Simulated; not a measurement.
**Single-point calculation of Ge (part 1 of 2)**

The run: single-point calculation of Ge (P6₃/mmc, 4 atoms in the cell). Method and program: DFT, r2SCAN with spin-orbit coupling, plane waves, PAW.

The structure was built on a prototype by a generator. The geometry comes from this level: r2SCAN (a point of a series of strains). It belongs to a series of runs on one base structure; here: uniaxial_z strain -4.0%. Figures and captions count atoms from 1; the log counts them from 0 in places.

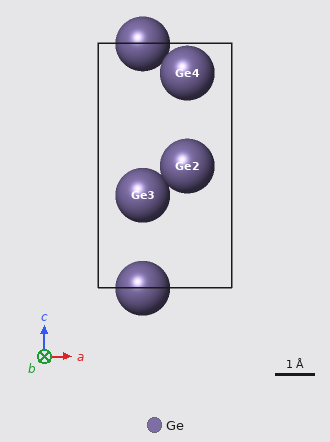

Fig. 1: The input geometry (spheres-only view of the cell of the calculation, along the b axis; atoms are numbered from 1 in the order of the input).

### Input
```yaml
crystal:
  lattice:
    - [3.9976152111, 0.0, 0.0]
    - [-1.9988076055, 3.4620363274, 0.0]
    - [0.0, 0.0, 6.3291067347]
  atoms:
    - { symbol: Ge, position: [0.3333333333, 0.6666666667, -0.0027081378] }
    - { symbol: Ge, position: [0.6666666667, 0.3333333333, 0.4972918622] }
    - { symbol: Ge, position: [0.3333333333, 0.6666666667, 0.3777081378] }
    - { symbol: Ge, position: [0.6666666667, 0.3333333333, 0.8777081378] }
kpoints:
  mp_grid: { grid: [12, 12, 4] }
  band_path:
    path:
      - [0.0, 0.0, 0.0]
      - [0.5, 0.0, 0.0]
      - [0.3333333333, 0.3333333333, 0.0]
      - [0.0, 0.0, 0.5]
      - [0.5, 0.0, 0.5]
      - [0.3333333333, 0.3333333333, 0.5]
      - [-0.000977, 0.000326, 0.221354]
    npoints: 1
hamiltonian:
  xc: r2scan
scf:
  occupations: { method: fermi_dirac, width: 0.02 }
  n_extra_bands: 10
magnetization:
  noncollinear: true
  spin_orbit: true
output:
  forces: true
  stress: true
  eigenvalues: true
  write_density: true
  write_potential: true
  elf: true
  volumetric_format: npy
```

### Log
```
scf.n_extra_bands = 10 over 56 filled bands (N_el = 56.0): the run solves 66 bands
Engine: dft, x86_64-unknown-linux-gnu
Pseudopotentials: kind: paw_fr
Pseudopotential: Ge, paw_fr, valence charge 14, recommended cutoff 500 eV (meta_gga), Ge.paw#standard-fr
Functional definition: r2SCAN
  parameter k0 = 0.174
  parameter k1 = 0.065
  parameter a1 = 4.9479
  exchange = r2scan_x(k0 = k0, k1 = k1, a1 = a1)
  correlation = r2scan_c
non-collinear run that drives no moment, with spin-orbit: no starting moment large enough to seed its density (crystal.atoms[].spin), no starting occupations that ask for one, no magnetisation constraint and no magnetic field, so the semilocal B_xc is pinned to zero
Crystal: 4 atoms, lattice volume = 87.594 Å³
Basis set: ecut = 500 eV, 2249 PW (Γ), exchange–correlation on 120×120×192 points (64 copies of the dense FFT grid, shifted against one another)
Bands: 66, of which v1, the nominal top of the filled ones, is band 56 counted from 1 (55 counted from 0)
Symmetry: 24 space group operations + 24 with time reversal
Magnetic group: BNS 194.264 (UNI 1494), of the structure as read, at distance tolerance 4.4e-5 Å
k-points: 57 of 576
Projection manifold: j_resolved (fully-relativistic pseudo-atomic orbitals)
Non-local potential: Ge, projectors of the file, l = 0: 2, l = 1: 4, l = 2: 6, l = 3: 2
PAW form: soft (Blöchl's): semilocal exchange-correlation on the pseudo side does not see the compensation charge
PAW frozen core: Ge, regenerated for the run's functional (the file was generated under x = pbe(κ = 0.804, μ = 0.2195149727645171), c = pbe(β = 0.06672455060314922))
PAW one-centre angular grid: Ge, 590 points (default); XC on 269 of its mesh's 2687 points in the sphere
Initial density: superposition of atomic densities (chi_scale 0.1, normalization cell)
Initial wavefunctions: pseudopotential atomic-orbital guess
Functional: x = r2scan, c = r2scan; τ floored in thin density (d = 2e-4 eV/Å³)
iter 1 solved again at ethr=1.78e-3 eV; its pass at ethr=3.10e-3 eV (dr2=9.95e-1 eV) is discarded
SCF iter   1: F=—  HF=-17200.406082 eV  |F-HF|=—  |Δ(HF+E_count)|=         —  Δρ=3.78e-2  dr2=9.98e-1  dr2_τ=3.12e-3  dr2_m=0.00e0 (ungated)  ethr=1.78e-3  |M|=0.00e0 ∫|m|=0.00e0 μB  |m|>n=0.0e0 m-floor=0.0e0 τ_xc=0.0e0  β_m=0.30  ⟨swp⟩=1.0  Hψ=10172  notcnv=0
preconditioner: auto → Resta (q_TF=auto, 2.532 Å⁻¹)  ε∞=2.6  [insulator: Δε(μ)=0.186 eV  Ē_g=23.165 eV  σ=0.020 eV  W_gap=0.87  n_scr=22 (ndim 8)  ℏωp=29.7 eV  f_vac=0.005  D(μ)=0.15/eV (n_scr^D=0)  ε∞_Penn≈2.6]
spin=Noncollinear: Resta preconditioning applied to the charge; magnetization (m_x, m_y, m_z) channels mix plain (no charge-response kernel on spin).
SCF iter   2: F=—  HF=-17200.451483 eV  |F-HF|=—  |Δ(HF+E_count)|=   4.54e-2  Δρ=2.87e-2  dr2=5.84e-1  dr2_τ=7.93e-4  dr2_m=0.00e0 (ungated)  ethr=1.78e-3  |M|=0.00e0 ∫|m|=0.00e0 μB  |m|>n=0.0e0 m-floor=0.0e0 τ_xc=0.0e0  β_m=0.65  ⟨swp⟩=1.2  Hψ=1897  notcnv=0
SCF iter   3: F=—  HF=-17200.540465 eV  |F-HF|=—  |Δ(HF+E_count)|=   8.90e-2  Δρ=2.16e-3  dr2=7.44e-3  dr2_τ=2.42e-5  dr2_m=0.00e0 (ungated)  ethr=1.04e-3  |M|=0.00e0 ∫|m|=0.00e0 μB  |m|>n=0.0e0 m-floor=0.0e0 τ_xc=0.0e0  β_m=0.58  ⟨swp⟩=2.7  Hψ=2262  notcnv=0
SCF iter   4: F=—  HF=-17200.539458 eV  |F-HF|=—  |Δ(HF+E_count)|=   1.01e-3  Δρ=1.64e-3  dr2=2.27e-3  dr2_τ=3.57e-6  dr2_m=0.00e0 (ungated)  ethr=1.33e-5  |M|=0.00e0 ∫|m|=0.00e0 μB  |m|>n=0.0e0 m-floor=0.0e0 τ_xc=0.0e0  β_m=0.79  ⟨swp⟩=2.1  Hψ=3768  notcnv=0
SCF iter   5: F=—  HF=-17200.540768 eV  |F-HF|=—  |Δ(HF+E_count)|=   1.31e-3  Δρ=3.93e-4  dr2=1.21e-4  dr2_τ=9.57e-7  dr2_m=0.00e0 (ungated)  ethr=4.06e-6  |M|=0.00e0 ∫|m|=0.00e0 μB  |m|>n=0.0e0 m-floor=0.0e0 τ_xc=0.0e0  β_m=0.79  ⟨swp⟩=3.0  Hψ=3760  notcnv=0
SCF iter   6: F=—  HF=-17200.540464 eV  |F-HF|=—  |Δ(HF+E_count)|=   3.04e-4  Δρ=8.33e-5  dr2=4.81e-6  dr2_τ=3.20e-8  dr2_m=0.00e0 (ungated)  ethr=2.17e-7  |M|=0.00e0 ∫|m|=0.00e0 μB  |m|>n=0.0e0 m-floor=0.0e0 τ_xc=0.0e0  β_m=0.90  ⟨swp⟩=2.0  Hψ=3477  notcnv=0
SCF iter   7: F=—  HF=-17200.540565 eV  |F-HF|=—  |Δ(HF+E_count)|=   1.01e-4  Δρ=1.59e-5  dr2=2.86e-7  dr2_τ=9.33e-10  dr2_m=0.00e0 (ungated)  ethr=8.59e-9  |M|=0.00e0 ∫|m|=0.00e0 μB  |m|>n=0.0e0 m-floor=0.0e0 τ_xc=0.0e0  β_m=0.95  ⟨swp⟩=2.0  Hψ=2337  notcnv=0
SCF iter   8: F=-17200.540565 eV  HF=-17200.540565 eV  |F-HF|=1.55e-9  |Δ(HF+E_count)|=   1.55e-8  Δρ=2.14e-6  dr2=3.58e-9  dr2_τ=9.68e-12  dr2_m=0.00e0 (ungated)  ethr=1.79e-10  |M|=0.00e0 ∫|m|=0.00e0 μB  |m|>n=0.0e0 m-floor=0.0e0 τ_xc=0.0e0  ⟨swp⟩=9.3  Hψ=12752  notcnv=0
SCF 1 converged in 8 iterations: F = -17200.540565 eV  dr2 = 3.58e-9
  greatest PAW one-centre occupation: 0.997 electrons in one spin orbital (limit 2), on the Ge atom at site 3 (counted from 0), in its partial waves of l = 2
```

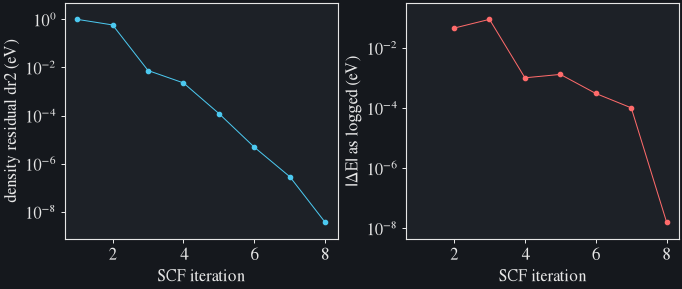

Fig. 2: Convergence of the self-consistent field: density residual dr2 and size of the energy change against the SCF iteration. The residual falls at every step.

```
NSCF: frozen V_eff on 7 k-points
SCF converged after 8 iterations
Magnetization: |M| = 0.0000 μB,  M = (+0.0000, +0.0000, +0.0000) μB
Absolute magnetization: 0.0000 μB (∫|m|)
  site 0: m = (+0.0000, +0.0000, +0.0000) μB, |m| = 0.0000 μB  (R = 0.99 Å)
  site 1: m = (+0.0000, +0.0000, +0.0000) μB, |m| = 0.0000 μB  (R = 0.99 Å)
  site 2: m = (+0.0000, +0.0000, +0.0000) μB, |m| = 0.0000 μB  (R = 0.99 Å)
  site 3: m = (+0.0000, +0.0000, +0.0000) μB, |m| = 0.0000 μB  (R = 0.99 Å)
Free energy (F): -17200.540565 eV
Harris-Foulkes:  -17200.540565 eV  (|F-HF|=1.55e-9)
Internal energy: -17200.540410 eV  (E = F + TS)
E sigma→0 (E₀):  -17200.540488 eV
Entropy (-TS):   -0.000155 eV (-0.039 meV/atom)
Fermi energy:    8.913549 eV
--- Per-component energies (eV) ---
  E_band       = -613.309475
  E_kinetic    = 446.656186
  E_local      = -9812.269861  (includes V_loc(G=0)·N_el)
  E_nonlocal   = 1681.810943
  E_hartree    = 4316.508457
  E_xc         = -277.681814
  E_vxc        = -273.353872  (∫ρ·V_xc dr)
  E_paw        = -8127.052469  (= ΣΔE_a)
  E_vpaw       = -1304.459623  (= ΣTr[D̂ρ^β])
  E_aug_tail   = 0.000062  (compensation charges beyond the density's cutoff)
  E_vtau       = 15.285974  (kinetic-family band-sum trace: ∫τ·v_τ [+ j·A + Jᵃ·Aᵃ] dr)
  E_ewald      = -5424.229517
  E_core_change = -4.282399  (= ΣΔE_core)
  E_smearing   = -0.000155  (= −TS)
  E_closure    = 0.000000  (closes the sum)
  Σ components = -17200.540565   (vs F -17200.540565, Δ=0.00e0)
--- Forces (eV/Å), atoms counted from 1 ---
  atom   1  Ge     0.00000000     0.00000000     0.04394416
  atom   2  Ge     0.00000000    -0.00000000     0.04394416
  atom   3  Ge     0.00000000     0.00000000    -0.04394416
  atom   4  Ge     0.00000000    -0.00000000    -0.04394416
  max |Σ_I F_I| component: 1.02e-16 eV/Å
--- Stress (GPa, compression-positive) ---
        1.159101       0.000000       0.000000
        0.000000       1.159101       0.000000
        0.000000       0.000000       7.838770
  P = ⅓ Tr σ = 3.3857 GPa (33.857 kbar)
--- Band table (eV; the first three rows and the last of 57) ---
  k-point 0: bands = ["-16.9039", "-16.9039", "-16.8966", "-16.8966", "-16.8886", "-16.8886", "-16.8640", "-16.8640", "-16.8455", "-16.8455", "-16.8260", "-16.8260", "-16.8257", "-16.8257", "-16.8051", "-16.8051", "-16.3954", "-16.3954", "-16.3284", "-16.3284", "-16.3226", "-16.3226", "-16.2611", "-16.2611", "-16.2494", "-16.2494", "-16.2385", "-16.2385", "-16.1856", "-16.1856", "-16.1775", "-16.1775", "-16.1587", "-16.1587", "-16.1549", "-16.1549", "-16.1389", "-16.1389", "-16.1209", "-16.1209", "-4.7506", "-4.7506", "-2.2742", "-2.2742", "0.8781", "0.8781", "6.9081", "6.9081", "7.0868", "7.0868", "8.6660", "8.6660", "8.7300", "8.7300", "9.0273", "9.0273", "9.0421", "9.0421", "9.7943", "9.7943", "11.0561", "11.0561", "11.1861", "11.1861", "12.1822", "12.1822"]
  k-point 1: bands = ["-16.9018", "-16.9018", "-16.8929", "-16.8929", "-16.8910", "-16.8910", "-16.8715", "-16.8715", "-16.8391", "-16.8391", "-16.8268", "-16.8268", "-16.8227", "-16.8227", "-16.8080", "-16.8080", "-16.3919", "-16.3919", "-16.3568", "-16.3568", "-16.2914", "-16.2914", "-16.2593", "-16.2593", "-16.2510", "-16.2510", "-16.2436", "-16.2436", "-16.1833", "-16.1833", "-16.1748", "-16.1748", "-16.1621", "-16.1621", "-16.1615", "-16.1615", "-16.1345", "-16.1345", "-16.1230", "-16.1230", "-4.5312", "-4.5312", "-2.9369", "-2.9369", "1.9670", "1.9670", "6.7287", "6.7287", "7.1024", "7.1024", "7.2829", "7.2829", "8.3866", "8.3866", "8.5801", "8.5801", "8.9061", "8.9061", "10.5100", "10.5100", "11.4895", "11.4895", "11.6047", "11.6047", "12.9130", "12.9130"]
  k-point 2: bands = ["-16.8966", "-16.8966", "-16.8966", "-16.8966", "-16.8833", "-16.8833", "-16.8833", "-16.8833", "-16.8311", "-16.8311", "-16.8311", "-16.8311", "-16.8152", "-16.8152", "-16.8152", "-16.8152", "-16.3796", "-16.3796", "-16.3796", "-16.3796", "-16.2619", "-16.2619", "-16.2619", "-16.2619", "-16.2552", "-16.2552", "-16.2552", "-16.2552", "-16.1744", "-16.1744", "-16.1744", "-16.1744", "-16.1682", "-16.1682", "-16.1682", "-16.1682", "-16.1281", "-16.1281", "-16.1281", "-16.1281", "-3.8911", "-3.8911", "-3.8911", "-3.8911", "4.1629", "4.1629", "4.1629", "4.1629", "7.6473", "7.6473", "7.6473", "7.6473", "7.8332", "7.8332", "7.8332", "7.8332", "9.6063", "9.6063", "9.6063", "9.6063", "12.3167", "12.3167", "12.3167", "12.3167", "12.4311", "12.4311"]
  k-point 56: bands = ["-16.9061", "-16.9061", "-16.8953", "-16.8953", "-16.8841", "-16.8841", "-16.8691", "-16.8691", "-16.8502", "-16.8502", "-16.8358", "-16.8358", "-16.8191", "-16.8191", "-16.7967", "-16.7967", "-16.3512", "-16.3512", "-16.3152", "-16.3152", "-16.2972", "-16.2972", "-16.2950", "-16.2950", "-16.2743", "-16.2743", "-16.2350", "-16.2350", "-16.2221", "-16.2221", "-16.2153", "-16.2153", "-16.1404", "-16.1404", "-16.1344", "-16.1344", "-16.1128", "-16.1128", "-16.1042", "-16.1042", "-1.4164", "-1.4164", "-1.4041", "-1.4041", "0.2457", "0.2457", "0.2764", "0.2764", "4.2119", "4.2119", "4.2365", "4.2365", "6.8555", "6.8555", "6.8924", "6.8924", "10.7392", "10.7392", "10.7706", "10.7706", "13.6250", "13.6250", "13.6935", "13.6935", "14.7308", "14.7308"]
```

### File rho_z.tsv
```
# z_ang	rho[e/angstrom^3]	m_x[e/angstrom^3]	m_y[e/angstrom^3]	m_z[e/angstrom^3]	m_norm[e/angstrom^3]
# format = dft-planar-average/11
# lattice	3.997615211	-0.000000000	0.000000000
# lattice	-1.998807606	3.462036327	0.000000000
# lattice	0.000000000	0.000000000	6.329106735
# sites	4
# site	32	0.000000000	2.308024218	-0.017140093
# site	32	1.998807606	1.154012109	3.147413274
# site	32	0.000000000	2.308024218	2.390555119
# site	32	1.998807606	1.154012109	5.555108486
0.000000	1.483877e0	0.000000e0	0.000000e0	0.000000e0	0.000000e0
0.131856	1.198127e0	0.000000e0	0.000000e0	0.000000e0	0.000000e0
0.263713	7.564413e-1	0.000000e0	0.000000e0	0.000000e0	0.000000e0
0.395569	4.301978e-1	0.000000e0	0.000000e0	0.000000e0	0.000000e0
0.527426	2.624989e-1	0.000000e0	0.000000e0	0.000000e0	0.000000e0
0.659282	1.847102e-1	0.000000e0	0.000000e0	0.000000e0	0.000000e0
0.791138	1.456276e-1	0.000000e0	0.000000e0	0.000000e0	0.000000e0
0.922995	1.249659e-1	0.000000e0	0.000000e0	0.000000e0	0.000000e0
```

Cost: the run behind this (4 atoms in its input) took 6.8 s (wall time) on one NVIDIA H100 GPU, with 2 threads of AMD EPYC 7R13 (Zen 3). The host was shared, and the program was a development build.
